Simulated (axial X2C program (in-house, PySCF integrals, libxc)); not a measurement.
## Relativistic diatomic calculation, with input and output: AtSc⁺

AtSc⁺, single determinant with M_S = 1/2 and |Λ| = 0. Computed at this level: HF, spin-free X2C-1e, At dyall-cv3z, Sc dyall-cv3z (cores contracted) (axial X2C program (in-house, PySCF integrals, libxc)).

**The input**
```
{"zs": [85, 21], "q": 1, "bas": ["dyall-cv3z", "dyall-cv3z"], "levels": ["PBE0", "HF", "M06"], "cc": true, "r0": 2.95, "thr": -1.0, "nmax": 90, "npts": 10, "nst": 2, "ntry": 6}
```

The line is the task of a batch: nuclear charges, charge, bases, the levels to run, a first guess of the distance and further settings. This report covers HF without spin-orbit coupling. The log is that of the reference distance 2.645 Å.

Launched within a batch (the task file carries these settings):
```bash
python <driver script> task.json out
```

**Output**
```
spin-free X2C-1e  HF
basis functions 279  fitting functions 1505  grid points 5801
iter        total energy     max residual
   1     -23630.574264419     6.68e-01
   2     -23630.621313128     1.34e-02
   3     -23630.624630040     6.68e-03
   4     -23630.625855914     4.27e-03
   5     -23630.626374304     3.43e-03
   6     -23630.626786588     2.77e-03
   7     -23630.627158875     1.95e-03
   8     -23630.627342975     9.15e-04
   9     -23630.627381830     3.65e-04
  10     -23630.627389393     1.07e-04
  11     -23630.627390455     4.08e-05
  12     -23630.627390729     1.60e-05
  13     -23630.627390790     5.84e-06
  14     -23630.627390798     2.51e-06
  15     -23630.627390799     1.75e-06
converged
one-electron -32962.86027798  Coulomb 9428.25487744  exact exchange -453.14158250  xc functional 0.00000000  nuclear repulsion 357.11959225
correlated 9  virtual 337  natural virtual 89  E(MP2) -0.149383340  MP2 remainder -0.004467143
iter   CCSD correlation   residual
   1     -0.154644622   1.01e-01
   2     -0.158796703   4.93e-02
   3     -0.160731761   2.77e-02
   4     -0.161145173   1.56e-02
   5     -0.161400886   7.63e-03
   6     -0.161499962   4.02e-03
   7     -0.161518714   1.85e-03
   8     -0.161533695   7.70e-04
   9     -0.161529340   2.94e-04
  10     -0.161531329   1.18e-04
  11     -0.161530521   4.96e-05
  12     -0.161530882   2.48e-05
  13     -0.161530912   1.13e-05
  14     -0.161530912   4.74e-06
(T) -0.008131299322224433  T1 0.0432  D1 0.0845  max T2 0.040
```

**The points of the curve**

| R (Å) | E (hartree) | dipole (D; origin at the first atom, positive when the second is positive) | highest filled (eV) | lowest empty (eV) |
| --- | --- | --- | --- | --- |
| 2.486 | −23630.616168 | 14.88 | −13.84 | −5.24 |
| 2.566 | −23630.623530 | 15.56 | −13.87 | −5.37 |
| 2.645 | −23630.627391 | 16.24 | −13.66 | −5.50 |
| 2.738 | −23630.628511 | 17.02 | −13.44 | −5.63 |
| 2.830 | −23630.626903 | 17.77 | −13.24 | −5.77 |

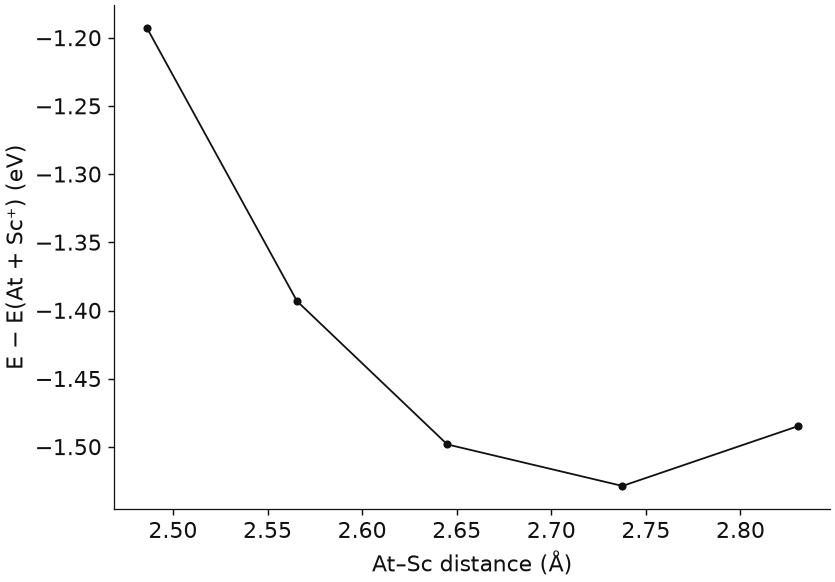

Energy at 5 bond lengths, for one set of occupations held fixed; the line joins the points. A polynomial of degree 3 through 5 points gives rₑ = 2.725 Å, ωₑ = 256.7 cm⁻¹ and Bₑ = 0.06132 cm⁻¹. The minimum lies 1.53 eV below At + Sc⁺, each computed as one determinant at the same level.

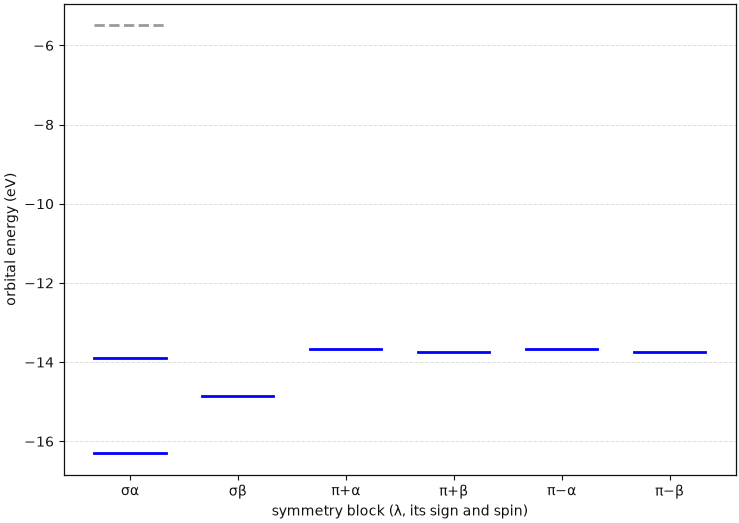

Orbital energies near the frontier at 2.65 Å, filled (solid) and empty (dashed); a label such as π−α means λ = −1 and α spin. The highest filled orbital (π+α; 75 % At p, 11 % Sc d) lies at −13.66 eV, the lowest empty one (σα; 50 % Sc s, 37 % Sc p) at −5.50 eV.

**Key numbers**

- outcome: converged
- bond length rₑ: 2.725 Å
- ωₑ: 256.7 cm⁻¹
- energy at the minimum: −23630.62854 hartree
- depth below the fragments: 1.53 eV
- largest ⟨S²⟩ along the curve: 0.77
- hardware: 1 thread of Arm Neoverse V2, 24 GiB of memory available, shared host
- wall time: 5 s

**Remarks**

Hartree–Fock lacks correlation, so it usually binds too weakly. To bear in mind: 5 of the 10 points asked for were kept.
